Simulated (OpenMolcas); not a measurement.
# CCSD(T)/pc-0 (Cholesky decomposition) run of H4MgOSi (SMILES [MgH][O][SiH3])

Aim: the energy difference between two shapes of H4MgOSi at CCSD(T)/pc-0 (Cholesky decomposition), from 2 runs. 

Program for the calculation: OpenMolcas 26.06.

## 1. The system as given

H4MgOSi has 7 atoms, charge 0, and is taken as a singlet. SMILES: `[MgH][O][SiH3]`. The coordinates come from a PBE0-D4/def2-TZVP relaxation.

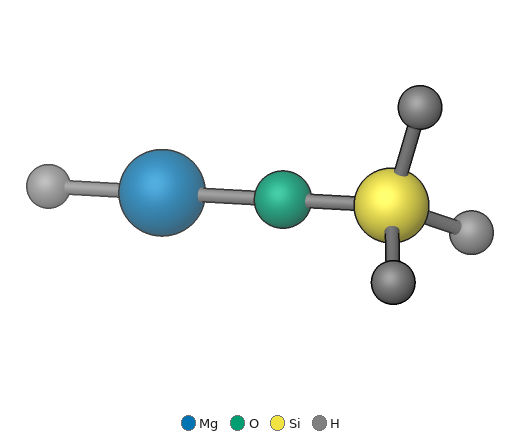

Viewed from a chosen angle; magnesium blue, oxygen teal, silicon yellow, hydrogen grey.

## 2. A single-point energy at CCSD(T)/pc-0 (Cholesky decomposition)

geom.xyz reads:

```xyz
7

Mg    -1.996200    -0.730800    -0.536500
O     -0.357000    -0.142800    -0.102800
Si     1.113900     0.387400     0.285700
H     -3.537300    -1.283600    -0.944300
H      1.836000     0.918800    -0.908200
H      1.049600     1.486200     1.294600
H      1.952200    -0.703400     0.865900
```

run.inp reads:

```
* H4MgOSi CCSD(T)
>>> EXPORT MOLCAS_PRINT=2

&GATEWAY
  COORD=geom.xyz
  BASIS=pc-0
  GROUP=NoSym

&SEWARD
  LOW

&SCF
  PRORBITALS=0

&CHCC
  FROZEN=7

&CHT3
  FROZEN=7
```

Command:

```bash
export MOLCAS_MEM=1860
pymolcas run.inp > run.log
```

The log of the run:

```text
--- Start Module: gateway ---

                                              &GATEWAY

                       available to each process: 1.9 GB of memory, 1 thread

++    Symmetry information:
      ---------------------

                    Character Table for C1

                             E
                    a        1  x, y, xy, Rz, z, xz, Ry, yz, Rx, I
--

++    Basis set information:
      ----------------------

      Basis set label: MG.PC-0.........

      Electronic valence basis set:
      ------------------
      Associated Effective Charge  12.000000 au
      Associated Actual Charge     12.000000 au
      Nuclear Model: Point charge

      Shell  nPrim  nBasis  Cartesian Spherical Contaminant
         s       8       4        X
         p       5       2        X

      Basis set label: O.PC-0.........

      Electronic valence basis set:
      ------------------
      Associated Effective Charge   8.000000 au
      Associated Actual Charge      8.000000 au
      Nuclear Model: Point charge

      Shell  nPrim  nBasis  Cartesian Spherical Contaminant
         s       5       3        X
         p       3       2        X

      Basis set label: SI.PC-0.........

[... 134 lines left out ...]
      Nuclear repulsion energy =  122.94713121
[... 43 lines left out ...]
++ Convergence information
                                   SCF        iterations: Energy and convergence statistics
[... 14 lines left out ...]
       Convergence after  10 Iterations
[... 3 lines left out ...]
 *                                             SCF/KS-DFT Program, Final results                                             *
 *                                                       Final Results                                                       *
[... 36 lines left out ...]
      Dipole Moment (debye):
[... 44 lines left out ...]
 Convergence Threshold             :  1.00E-06
[... 12 lines left out ...]
 Final segmentation (Large/Small/Cholesky):    2   1     184
[... 24 lines left out ...]
  Final CCSD energy decomposition
 E1 CCSD energy :  0.000000000000
 E2 CCSD energy : -0.202230987242
[... 32 lines left out ...]
 Memory available for (T) calc =     232496913 in r*8 Words   1773.8 Mb  1.7 Gb
 Serial run

  Starting triply with blocked virtuals algorithm

  Virtual orbitals will be treated in blocks of:   21

Number of steps in loopa :      1
Number of steps in loopb :      1

 Creating KMAT, LMAT Scratch Integral Files-----------------------------

 FN,LU=KMATBA                   98
 Create of Integrals done-------------------------------------------------

 # of tasks to be parallelized in t3loop a =                     1
Tsk, nga, ngb, ngc, inc =     1   1   1   1 -.0002211411485515349 0.0000528970694367170      0.0 CPU [s]      0.0 Wall [s]
 t3loopa finished

 Spin case AAA done:  1.0000E-02 CPU [s]  2.0000E-02 Wall [s]

 # of tasks to be parallelized in t3loopb =                     1
Tsk, nga, ngb, ngc, inc =     1   1   1   1 -.0043965242256564551 0.0006749443675796473      0.2 CPU [s]      0.2 Wall [s]
 t3loopb finished

 Spin case AAB done:  1.6000E-01 CPU [s]  1.6000E-01 Wall [s]

 T2-W-T3 contribution from current amplitudes  -4.6176653742E-03

 5th order noniterative E[5] ST correction   6.7494436758E-04

 *************************************************

 Final Results :

   (T)     corr. = -0.003942721007
   CCSD(T) corr. = -0.206173708249

 *************************************************

 sorting cpu & wall        0.001        0.001 (min);   cpu/wall= 0.800
 aaa     cpu & wall        0.000        0.000 (min);   cpu/wall= 0.500
 aab     cpu & wall        0.003        0.003 (min);   cpu/wall= 1.000
 total   cpu & wall        0.003        0.004 (min);   cpu/wall= 0.913
--- Stop Module: cht3 /rc=_RC_ALL_IS_WELL_ ---

.##################.
.# Happy landing! #.
.##################.

    Timing: Wall=3.19 User=2.62 System=0.56
```

Wall time 3.6 s (1 thread of Arm Neoverse V1, shared host); peak memory 0.25 GiB.

## 3. The distorted shape at the same level

geom.xyz reads:

```xyz
7

Mg    -2.139625    -0.656820    -0.451172
O     -0.430607    -0.070171    -0.022501
Si     1.003051     0.424975     0.352434
H     -3.439788    -1.103959    -0.947326
H      1.698087     1.092254    -0.835836
H      0.992190     1.428970     1.338238
H      2.090752    -0.724908     0.835899
```

run.input reads:

```
&GATEWAY
Coord=geom.xyz
Basis=pc-0
Group=NoSym
&SEWARD
Low
&SCF
PrOrbitals=0
&CHCC
Frozen=7
&CHT3
Frozen=7
```

Command:

```bash
export MOLCAS_MEM=1860
pymolcas run.input > run.log
```

The log of the run (excerpt; [...] marks lines left out):

```text
--- Start Module: gateway ---
[...]
       Convergence after  10 Iterations
[...]
      Dipole Moment (debye):
[... 44 lines left out ...]
 Convergence Threshold             :  1.00E-06
[... 12 lines left out ...]
[...]
--- Stop Module: cht3 /rc=_RC_ALL_IS_WELL_ ---
[...]
```

It took 3.6 s on 1 thread of Arm Neoverse V1, shared host; peak memory 0.25 GiB.

## 4. Results

Level: CCSD(T)/pc-0 (Cholesky decomposition), 7 core orbitals frozen.

| quantity | value |
| --- | --- |
| first shape: total energy | -565.47562 Eh |
| first shape: dipole moment (mean-field density) | 1.01 D |
| first shape: HOMO energy (Hartree–Fock orbitals) | -11.00 eV |
| first shape: LUMO energy (Hartree–Fock orbitals) | 3.10 eV |
| first shape: HOMO–LUMO gap (Hartree–Fock orbitals) | 14.10 eV |
| first shape: correlation energy (7 core orbitals frozen) | -206.2 mEh |
| first shape: (T) correction | -3.94 mEh |
| distorted shape: total energy | -565.44426 Eh |
| distorted shape: dipole moment (mean-field density) | 2.50 D |
| distorted shape: HOMO energy (Hartree–Fock orbitals) | -10.64 eV |
| distorted shape: LUMO energy (Hartree–Fock orbitals) | 3.10 eV |
| distorted shape: HOMO–LUMO gap (Hartree–Fock orbitals) | 13.74 eV |
| distorted shape: correlation energy (7 core orbitals frozen) | -206.5 mEh |
| distorted shape: (T) correction | -4.01 mEh |
| energy change with the atoms displaced | 0.853 eV |

**Reading.** With the atoms displaced the energy rises by 0.85 eV (82.3 kJ/mol). The first shape isn't relaxed at this level, so the change isn't measured from a minimum. The triples (first shape) make up 1.9 % of the correlation energy. Mulliken charges (distorted shape) of the mean-field density run from -1.07 on O2 to +1.04 on Mg1; they depend strongly on the basis. The triples (distorted shape) make up 1.9 % of the correlation energy.
